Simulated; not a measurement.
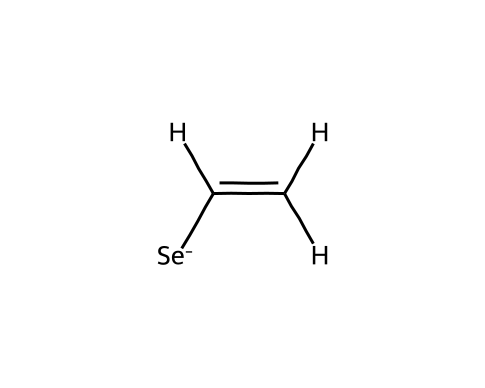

The picture comes from a calculation with the program.

Charge −1, singlet.

Transcribe the drawing into SMILES.

C=C[Se-]

Give the formula, hydrogens included.

C2H3Se, charge -1.

An optimisation with PBE0-D4/def2-TZVPD gave a structure of which point group?

Cs.

Time and hardware: the PBE0-D4/def2-TZVPD relaxation behind this (6 atoms in its input) took 14 s of wall time on 2 threads of AMD EPYC 9B14. The host was shared with other jobs. The program was a development build.
